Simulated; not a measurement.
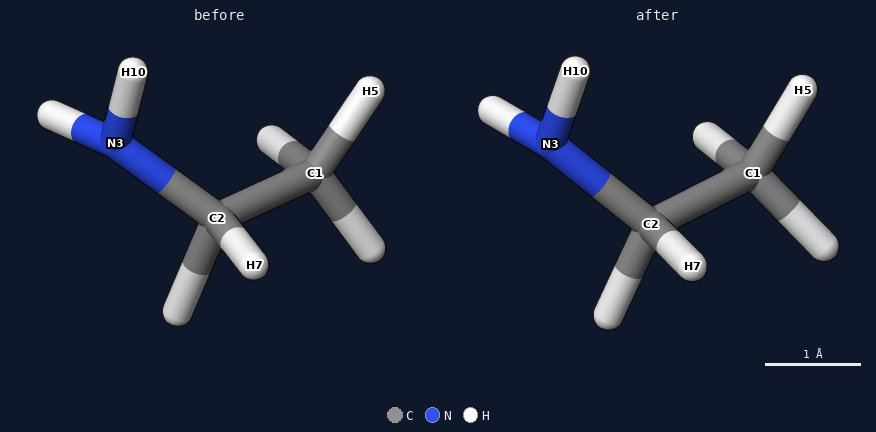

The structure of C2H7N before (left) and after (right) a relaxation, at one scale.

A stick model, seen at a tilt.

These are results of an electronic-structure code, RKS r2SCAN0-d3bj/def2-mTZVP, not measurements.

Input
```yaml
crystal:
  periodic: [false, false, false]
  atoms:
    - {symbol: C, position_ang: [-0.674331, 0.446441, -0.571987]}
    - {symbol: C, position_ang: [0.224103, -0.539496, -0.073397]}
    - {symbol: N, position_ang: [1.178249, -0.180475, 0.818581]}
    - {symbol: H, position_ang: [-1.578254, 0.025545, -0.951414]}
    - {symbol: H, position_ang: [-0.287584, 1.258221, -1.172572]}
    - {symbol: H, position_ang: [-1.308457, 1.077413, 0.383436]}
    - {symbol: H, position_ang: [0.522528, -1.188418, -0.807894]}
    - {symbol: H, position_ang: [-0.635439, -1.256866, 0.573580]}
    - {symbol: H, position_ang: [0.959646, 0.196961, 1.756693]}
    - {symbol: H, position_ang: [1.921716, 0.317996, 0.419277]}
basis:
  gaussian: {orbitals: def2-mTZVP, fitting: {mean_field: cc-pVTZ-jkfit}}
hamiltonian: {xc: {name: r2SCAN0}, dispersion: d3bj}
relax: {f_tol: 0.0001, max_steps: 2}
```

Launched with:
```bash
dft run in.yaml --threads 2 --pin off --events-out ev --progress --plain --max-ram 32768MiB --backend cpu
```

> Summarise the run.

The relaxation stopped without meeting its thresholds, so the last structure isn't shown to be converged. The input was poor on purpose: steps. The energy falls by 144.0 kJ/mol in 1 geometry step. The largest force component goes from 5.3 to 2.2 eV/Å. The largest move after the best rigid fit is that of H4, 0.17 Å. By element the largest moves are H 0.17 Å, C 0.14 Å, N 0.03 Å. Among the contacts that change: C1–H6 1.309 → 1.154 Å, C2–H8 1.293 → 1.167 Å, C1–C2 1.424 → 1.481 Å, C2–H7 1.025 → 1.075 Å. Bond angles that change, for instance: H4–C1–H6 92.3° → 108.3°, C1–C2–H8 98.0° → 108.7°, H4–C1–H5 113.7° → 108.3°.

The run behind this (10 atoms in its input) lasted 5.5 s of wall time on 2 threads (processor not recorded). The program was a development build.
